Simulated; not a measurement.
# What relaxation does to B₂O₃ glass

A B₂O₃ glass at 1.80 g/cm³. The cell comes from a melt at 3000 K, run with Guillot and Sator's pair potential (2007) with the boron terms of Wang and co-workers (2018) and cooled to 300 K at 20 K/ps. After that the atoms were relaxed with PBE in the fixed cell. The plots compare the cell that the potential left with the relaxed one, as smoothed shares.

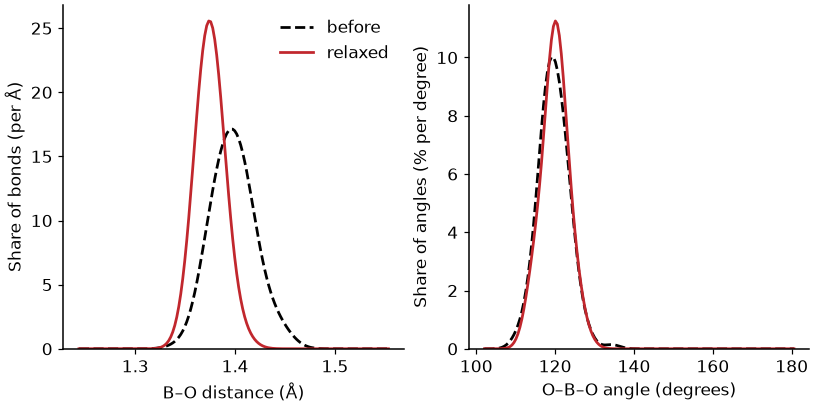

The mean B–O bond goes from 1.398 to 1.375 Å, and its spread from 0.020 to 0.010 Å. The O–B–O angles average 119.7° before and 120.0° after, with standard deviations of 3.7° and 3.2°. The relaxation frees 114 meV per atom; the start was a snapshot at 300 K, so about 39 meV of it is heat, and part of the first spread is thermal motion. No B atom changes its number of O neighbours.

Unless a measurement is named, the values are calculated.

What the underlying runs cost (PBE, B2O3, 120 atoms, k-mesh 1×1×1, cutoff 420 eV), all on 4 threads of AMD EPYC 9R45 (Zen 5), shared host:

| run | wall time |
| --- | --- |
| SCF and DOS | 7.5 s |
| relaxation of atoms | 80 s |
